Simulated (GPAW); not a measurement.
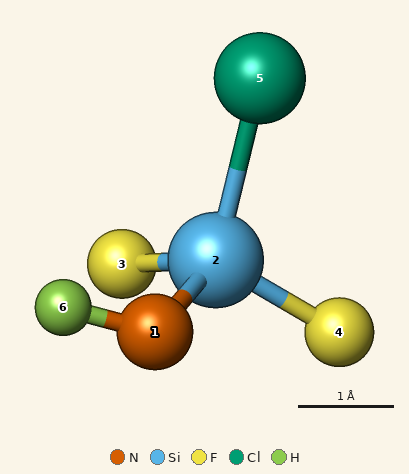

The structure as given in the input (ball-and-stick view, seen at a tilt; atoms are numbered from 1 in the order of the input).

Calculation of the molecule and its ions, with input and output: SiNHClF₂ (part 1 of 3)

System: SiNHClF₂, multiplicity 2, SMILES [NH][Si](F)(F)Cl.
Method: LDA (PW92)/sz(dzp), UKS, scalar-relativistic datasets (GPAW 26.7.0).

The geometry comes from this level: PBE0-D4/def2-TZVP.

Input file (ipea.py)
```python
from ase import Atoms
from gpaw import GPAW

# Atomic positions
atoms = Atoms(["N", "Si", "F", "F", "Cl", "H"],
    positions=[[  0.109700,   0.566300,   1.248600],
               [  0.180200,  -0.228500,  -0.277000],
               [ -0.800000,  -1.460700,  -0.382700],
               [  1.631800,  -0.788700,  -0.495900],
               [ -0.242400,   1.107700,  -1.728900],
               [ -0.837300,   0.739800,   1.589700]])
atoms.center(vacuum=4.5)

energies = {}
for name, charge, unpaired in [("neutral", 0, 1), ("oxidised", 1, 0)]:
    atoms.set_initial_magnetic_moments([unpaired / len(atoms)] * len(atoms))
    dft = GPAW(mode="lcao",
               h=0.25,
               charge=charge,
               occupations={"name": "fermi-dirac", "width": 0.01, "fixmagmom": unpaired > 0},
               xc="LDA",
               symmetry="off",
               maxiter=100,
               basis="sz(dzp)",
               txt="-")
    atoms.calc = dft
    energies[name] = atoms.get_potential_energy()
    print(f'{name:10} {energies[name]:12.5f} eV')

ip = energies["oxidised"] - energies["neutral"]
print(f"Vertical IP: {ip:.3f} eV")
```

Machine: 1 thread of AMD EPYC (Zen 3), 189 GiB of memory available, shared host.

Run as:
```bash
python ipea.py
```

What the program printed
```
__  _  _
 | _ |_)|_||  |
 |__||  | ||/\| - 26.7.0

units:  Angstrom and eV
cores:  1
OpenMP: False

Versions:
  Python: 3.12.14
  ASE:    3.29.0
  Numpy:  2.5.5
  Scipy:  1.18.1
  Libxc:  7.0.0

Input parameters:
  mode=LCAO(),
  basis={'default': 'sz(dzp)'},
  charge=0.0,
  h=0.25,
  maxiter=100,
  occupations=Occupations(name='fermi-dirac', width=0.01, fixmagmom=True),
  symmetry=Symmetry(point_group=False, time_reversal=False),
  xc=XC(name='LDA')
        .---------------------------.
       /|                           |
      / |                           |
     /  |                           |
    /   |                           |
   /    |                           |
  /     |                           |
 *      |                           |
 |      |       H                   |
 |      |         N                 |
 |      |                           |
 |      |         Si                |
 |      |      F  Cl F              |
 |      |                           |
 |      |                           |
 |      .---------------------------.
 |     /                           /
 |    /                           /
 |   /                           /
 |  /                           /
 | /                           /
 |/                           /
 *---------------------------*

Atoms  # Å, Bohr magnetons
|   | symbol |        x |        y |        z |    initial magnetic moments |
|---|--------|----------|----------|----------|-----------------------------|
| 0 |      N | 5.447000 | 6.527000 | 7.477500 | ( 0.0000,  0.0000,  0.1667) |
| 1 |     Si | 5.517500 | 5.732200 | 5.951900 | ( 0.0000,  0.0000,  0.1667) |
| 2 |      F | 4.537300 | 4.500000 | 5.846200 | ( 0.0000,  0.0000,  0.1667) |
| 3 |      F | 6.969100 | 5.172000 | 5.733000 | ( 0.0000,  0.0000,  0.1667) |
| 4 |     Cl | 5.094900 | 7.068400 | 4.500000 | ( 0.0000,  0.0000,  0.1667) |
| 5 |      H | 4.500000 | 6.700500 | 7.818600 | ( 0.0000,  0.0000,  0.1667) |

Unit cell  # Å
| periodic |         x |         y |         z |   lengths |    angles |
|----------|-----------|-----------|-----------|-----------|-----------|
|       no | 11.469100 |  0.000000 |  0.000000 | 11.469100 | 90.000000 |
|       no |  0.000000 | 11.568400 |  0.000000 | 11.568400 | 90.000000 |
|       no |  0.000000 |  0.000000 | 12.318600 | 12.318600 | 90.000000 |

Number of symmetries: 1
Symmetry operations  # r_c * U_cc + t_c -> r_c
|   | kind |            matrix            |
|---|------|------------------------------|
| 0 |  E   |  1, 0, 0,  0, 1, 0,  0, 0, 1 |

BZ-sampling:
  Number of BZ points: 1
  Number of IBZ points: 1

  Monkhorst-Pack size: [1, 1, 1]
  Monkhorst-Pack shift: [0, 0, 0]

K-points  # in reciprocal-cell coordinates
|   |                                coordinates |     weight |
|---|--------------------------------------------|------------|
| 0 | (  0.00000000,   0.00000000,   0.00000000) | 1.00000000 |

basis functions: 21
Spin-components: 2 (collinear spins)
Bands:           21
Projectors:      28
Spin-degeneracy: 1
Datatype:        <class 'float'>

  Storage: CPU
  Wave functions: 7_056 bytes (7_056 per core)

Parallelization:
  kpt:    1
  domain: 1
  band:   1

Density:
  Valence electrons: 31.0
  Components: 2
  Grid points: [44 48 48]
  Charge: 0.0  # |e|

Potential:
  Grid points: [44 48 48]

species:
  N:
    name:    Nitrogen
    Z:       7.0
    valence: 5
    core:    2
    charge:  0.0  # [|e|]
    file:    N.LDA.gz
    compensation charges:
      type: gauss
      rc: 0.18  # [Å]
      lmax: 2
    cutoffs:
      filter: 1.11  # [Å]
      core: 0.96  # [Å]
    projectors
    | kind |    occ | energy [eV] | rcut [Å] |
    |------|--------|-------------|----------|
    |   2s |  2.000 |     -18.420 |    0.603 |
    |   2p |  3.000 |      -7.237 |    0.529 |
    |    s |        |       8.791 |    0.603 |
    |    p |        |      19.974 |    0.529 |
    |    d |        |       0.000 |    0.577 |

    LCAO basis set for N:
      Name: sz(dzp)
      File: N.dzp.basis.gz
      Number of radial functions: 2
      Number of spherical harmonics: 4
        l=0, rc=4.8594 Bohr: 2s-sz confined orbital
        l=1, rc=6.0625 Bohr: 2p-sz confined orbital
      Number of RI-basis functions 0

  Si:
    name:    Silicon
    Z:       14.0
    valence: 4
    core:    10
    charge:  0.0  # [|e|]
    file:    Si.LDA.gz
    compensation charges:
      type: gauss
      rc: 0.33  # [Å]
      lmax: 2
    cutoffs:
      filter: 1.86  # [Å]
      core: 2.06  # [Å]
    projectors
    | kind |    occ | energy [eV] | rcut [Å] |
    |------|--------|-------------|----------|
    |   3s |  2.000 |     -10.878 |    1.058 |
    |   3p |  2.000 |      -4.162 |    1.058 |
    |    s |        |      16.334 |    1.058 |
    |    p |        |      23.049 |    1.058 |
    |    d |        |       0.000 |    1.058 |

    LCAO basis set for Si:
      Name: sz(dzp)
      File: Si.dzp.basis.gz
      Number of radial functions: 2
      Number of spherical harmonics: 4
        l=0, rc=6.8594 Bohr: 3s-sz confined orbital
        l=1, rc=9.0625 Bohr: 3p-sz confined orbital
      Number of RI-basis functions 0

  F:
    name:    Fluorine
    Z:       9.0
    valence: 7
    core:    2
    charge:  0.0  # [|e|]
    file:    F.LDA.gz
    compensation charges:
      type: gauss
      rc: 0.20  # [Å]
      lmax: 2
    cutoffs:
      filter: 1.14  # [Å]
      core: 0.74  # [Å]
    projectors
    | kind |    occ | energy [eV] | rcut [Å] |
    |------|--------|-------------|----------|
    |   2s |  2.000 |     -29.647 |    0.635 |
    |   2p |  5.000 |     -11.293 |    0.635 |
    |    s |        |      -2.435 |    0.635 |
    |    p |        |      15.918 |    0.635 |
    |    d |        |       0.000 |    0.635 |

    LCAO basis set for F:
      Name: sz(dzp)
      File: F.dzp.basis.gz
      Number of radial functions: 2
      Number of spherical harmonics: 4
        l=0, rc=3.8594 Bohr: 2s-sz confined orbital
        l=1, rc=4.8750 Bohr: 2p-sz confined orbital
      Number of RI-basis functions 0

  Cl:
    name:    Chlorine
    Z:       17.0
    valence: 7
    core:    10
    charge:  0.0  # [|e|]
    file:    Cl.LDA.gz
    compensation charges:
      type: gauss
      rc: 0.25  # [Å]
      lmax: 2
    cutoffs:
      filter: 1.40  # [Å]
      core: 1.49  # [Å]
    projectors
    | kind |    occ | energy [eV] | rcut [Å] |
    |------|--------|-------------|----------|
    |   3s |  2.000 |     -20.688 |    0.794 |
    |   3p |  5.000 |      -8.701 |    0.794 |
    |    s |        |       6.523 |    0.794 |
    |    p |        |      18.511 |    0.794 |
    |    d |        |       0.000 |    0.794 |

    LCAO basis set for Cl:
      Name: sz(dzp)
      File: Cl.dzp.basis.gz
      Number of radial functions: 2
      Number of spherical harmonics: 4
        l=0, rc=5.1719 Bohr: 3s-sz confined orbital
        l=1, rc=6.2656 Bohr: 3p-sz confined orbital
      Number of RI-basis functions 0

  H:
    name:    Hydrogen
    Z:       1.0
    valence: 1
    core:    0
    charge:  0.0  # [|e|]
    file:    H.LDA.gz
    compensation charges:
      type: gauss
      rc: 0.15  # [Å]
      lmax: 2
    cutoffs:
      filter: 0.85  # [Å]
      core: 0.53  # [Å]
    projectors
    | kind |    occ | energy [eV] | rcut [Å] |
    |------|--------|-------------|----------|
    |   1s |  1.000 |      -6.353 |    0.476 |
    |    s |        |      20.858 |    0.476 |
    |    p |        |       0.000 |    0.476 |

    LCAO basis set for H:
      Name: sz(dzp)
      File: H.dzp.basis.gz
      Number of radial functions: 1
      Number of spherical harmonics: 1
        l=0, rc=6.4219 Bohr: 1s-sz confined orbital
      Number of RI-basis functions 0

Reference energy: -27258.763803  # eV

eigensolver:
  <gpaw.new.lcao.eigensolver.LCAOEigensolver object at 0x7f2bda24ede0>
density mixing:
  MSR1-Mixer
  Pratt-step length: 0.05
  Maximum mixing coefficient: 0.75
  Old densities: 10
  SVD Regularization: 0.005
  Good broyden scale: 1.0
  Trust region scale: 1.0
  Backstep threshold: 4.0
  History deletion threshold: 6.0
  Fourier metric: weight=20.0, sigma=0.015

occupation numbers:
  Fixed magnetic moment: 1.000
  Fermi-Dirac:
    width: 0.0100  # eV

FastPoissonSolver using
    Stencil: 6*3+1=19 point O(h^6) finite-difference Laplacian
    FFT axes: []
    FST axes: [np.int64(0), np.int64(1), np.int64(2)]

xc functional:
  name: None
interpolation: tri-quintic # 5. degree polynomial

        .---------------------------.
       /|                           |
      / |                           |
     /  |                           |
    /   |                           |
   /    |                           |
  /     |                           |
 *      |                           |
 |      |       H                   |
 |      |         N                 |
 |      |                           |
 |      |         Si                |
 |      |      F  Cl F              |
 |      |                           |
 |      |                           |
 |      .---------------------------.
 |     /                           /
 |    /                           /
 |   /                           /
 |  /                           /
 | /                           /
 |/                           /
 *---------------------------*

Atoms  # Å, Bohr magnetons
|   | symbol |        x |        y |        z |    initial magnetic moments |
|---|--------|----------|----------|----------|-----------------------------|
| 0 |      N | 5.447000 | 6.527000 | 7.477500 | ( 0.0000,  0.0000,  0.1667) |
| 1 |     Si | 5.517500 | 5.732200 | 5.951900 | ( 0.0000,  0.0000,  0.1667) |
| 2 |      F | 4.537300 | 4.500000 | 5.846200 | ( 0.0000,  0.0000,  0.1667) |
| 3 |      F | 6.969100 | 5.172000 | 5.733000 | ( 0.0000,  0.0000,  0.1667) |
| 4 |     Cl | 5.094900 | 7.068400 | 4.500000 | ( 0.0000,  0.0000,  0.1667) |
| 5 |      H | 4.500000 | 6.700500 | 7.818600 | ( 0.0000,  0.0000,  0.1667) |

Unit cell  # Å
| periodic |         x |         y |         z |   lengths |    angles |
|----------|-----------|-----------|-----------|-----------|-----------|
|       no | 11.469100 |  0.000000 |  0.000000 | 11.469100 | 90.000000 |
|       no |  0.000000 | 11.568400 |  0.000000 | 11.568400 | 90.000000 |
|       no |  0.000000 |  0.000000 | 12.318600 | 12.318600 | 90.000000 |

Number of symmetries: 1
Symmetry operations  # r_c * U_cc + t_c -> r_c
|   | kind |            matrix            |
|---|------|------------------------------|
| 0 |  E   |  1, 0, 0,  0, 1, 0,  0, 0, 1 |

BZ-sampling:
  Number of BZ points: 1
  Number of IBZ points: 1

  Monkhorst-Pack size: [1, 1, 1]
  Monkhorst-Pack shift: [0, 0, 0]

K-points  # in reciprocal-cell coordinates
|   |                                coordinates |     weight |
|---|--------------------------------------------|------------|
| 0 | (  0.00000000,   0.00000000,   0.00000000) | 1.00000000 |

basis functions: 21
Spin-components: 2 (collinear spins)
Bands:           21
Projectors:      28
Spin-degeneracy: 1
Datatype:        <class 'float'>

  Storage: CPU
  Wave functions: 7_056 bytes (7_056 per core)

Parallelization:
  kpt:    1
  domain: 1
  band:   1

Density:
  Valence electrons: 31.0
  Components: 2
  Grid points: [44 48 48]
  Charge: 0.0  # |e|

Potential:
  Grid points: [44 48 48]

species:
  N:
    name:    Nitrogen
    Z:       7.0
    valence: 5
    core:    2
    charge:  0.0  # [|e|]
    file:    N.LDA.gz
    compensation charges:
      type: gauss
      rc: 0.18  # [Å]
      lmax: 2
    cutoffs:
      filter: 1.11  # [Å]
      core: 0.96  # [Å]
    projectors
    | kind |    occ | energy [eV] | rcut [Å] |
    |------|--------|-------------|----------|
    |   2s |  2.000 |     -18.420 |    0.603 |
    |   2p |  3.000 |      -7.237 |    0.529 |
    |    s |        |       8.791 |    0.603 |
    |    p |        |      19.974 |    0.529 |
    |    d |        |       0.000 |    0.577 |

    LCAO basis set for N:
      Name: sz(dzp)
      File: N.dzp.basis.gz
      Number of radial functions: 2
      Number of spherical harmonics: 4
        l=0, rc=4.8594 Bohr: 2s-sz confined orbital
        l=1, rc=6.0625 Bohr: 2p-sz confined orbital
      Number of RI-basis functions 0

  Si:
    name:    Silicon
    Z:       14.0
    valence: 4
    core:    10
    charge:  0.0  # [|e|]
    file:    Si.LDA.gz
    compensation charges:
      type: gauss
      rc: 0.33  # [Å]
      lmax: 2
    cutoffs:
      filter: 1.86  # [Å]
      core: 2.06  # [Å]
    projectors
    | kind |    occ | energy [eV] | rcut [Å] |
    |------|--------|-------------|----------|
    |   3s |  2.000 |     -10.878 |    1.058 |
    |   3p |  2.000 |      -4.162 |    1.058 |
    |    s |        |      16.334 |    1.058 |
    |    p |        |      23.049 |    1.058 |
    |    d |        |       0.000 |    1.058 |

    LCAO basis set for Si:
      Name: sz(dzp)
      File: Si.dzp.basis.gz
      Number of radial functions: 2
      Number of spherical harmonics: 4
        l=0, rc=6.8594 Bohr: 3s-sz confined orbital
        l=1, rc=9.0625 Bohr: 3p-sz confined orbital
      Number of RI-basis functions 0

  F:
    name:    Fluorine
    Z:       9.0
    valence: 7
    core:    2
    charge:  0.0  # [|e|]
    file:    F.LDA.gz
    compensation charges:
      type: gauss
      rc: 0.20  # [Å]
      lmax: 2
    cutoffs:
      filter: 1.14  # [Å]
      core: 0.74  # [Å]
    projectors
    | kind |    occ | energy [eV] | rcut [Å] |
    |------|--------|-------------|----------|
    |   2s |  2.000 |     -29.647 |    0.635 |
    |   2p |  5.000 |     -11.293 |    0.635 |
    |    s |        |      -2.435 |    0.635 |
    |    p |        |      15.918 |    0.635 |
    |    d |        |       0.000 |    0.635 |

    LCAO basis set for F:
      Name: sz(dzp)
      File: F.dzp.basis.gz
      Number of radial functions: 2
      Number of spherical harmonics: 4
        l=0, rc=3.8594 Bohr: 2s-sz confined orbital
        l=1, rc=4.8750 Bohr: 2p-sz confined orbital
      Number of RI-basis functions 0

  Cl:
    name:    Chlorine
    Z:       17.0
    valence: 7
    core:    10
    charge:  0.0  # [|e|]
    file:    Cl.LDA.gz
    compensation charges:
      type: gauss
      rc: 0.25  # [Å]
      lmax: 2
    cutoffs:
      filter: 1.40  # [Å]
      core: 1.49  # [Å]
    projectors
    | kind |    occ | energy [eV] | rcut [Å] |
    |------|--------|-------------|----------|
    |   3s |  2.000 |     -20.688 |    0.794 |
    |   3p |  5.000 |      -8.701 |    0.794 |
    |    s |        |       6.523 |    0.794 |
    |    p |        |      18.511 |    0.794 |
    |    d |        |       0.000 |    0.794 |

    LCAO basis set for Cl:
      Name: sz(dzp)
      File: Cl.dzp.basis.gz
      Number of radial functions: 2
      Number of spherical harmonics: 4
        l=0, rc=5.1719 Bohr: 3s-sz confined orbital
        l=1, rc=6.2656 Bohr: 3p-sz confined orbital
      Number of RI-basis functions 0

  H:
    name:    Hydrogen
    Z:       1.0
    valence: 1
    core:    0
    charge:  0.0  # [|e|]
    file:    H.LDA.gz
    compensation charges:
      type: gauss
      rc: 0.15  # [Å]
      lmax: 2
    cutoffs:
      filter: 0.85  # [Å]
      core: 0.53  # [Å]
    projectors
    | kind |    occ | energy [eV] | rcut [Å] |
    |------|--------|-------------|----------|
    |   1s |  1.000 |      -6.353 |    0.476 |
    |    s |        |      20.858 |    0.476 |
    |    p |        |       0.000 |    0.476 |

    LCAO basis set for H:
      Name: sz(dzp)
      File: H.dzp.basis.gz
      Number of radial functions: 1
      Number of spherical harmonics: 1
        l=0, rc=6.4219 Bohr: 1s-sz confined orbital
      Number of RI-basis functions 0

Reference energy: -27258.763803  # eV

eigensolver:
  <gpaw.new.lcao.eigensolver.LCAOEigensolver object at 0x7f2bd33ebec0>
density mixing:
  MSR1-Mixer
  Pratt-step length: 0.05
  Maximum mixing coefficient: 0.75
  Old densities: 10
  SVD Regularization: 0.005
  Good broyden scale: 1.0
  Trust region scale: 1.0
  Backstep threshold: 4.0
  History deletion threshold: 6.0
  Fourier metric: weight=20.0, sigma=0.015

occupation numbers:
  Fixed magnetic moment: 1.000
  Fermi-Dirac:
    width: 0.0100  # eV

FastPoissonSolver using
    Stencil: 6*3+1=19 point O(h^6) finite-difference Laplacian
    FFT axes: []
    FST axes: [np.int64(0), np.int64(1), np.int64(2)]

xc functional:
  name: None
interpolation: tri-quintic # 5. degree polynomial

Initialization done in: 11.880 s

convergence criteria:
- Maximum [total energy] change in last 3 cyles: 0.0005 eV / valence electron
- Maximum integral of absolute [dens]ity change: 0.0001 electrons / valence electron
- Maximum integral of absolute [eigenst]ate change: 4e-08 eV^2 / valence electron
maximum number of iterations: 100
```

Cost: the GPAW run behind this (6 atoms in its input) took 53 s (wall time) on one thread of AMD EPYC (Zen 3). The machine was shared, so the time is rough.
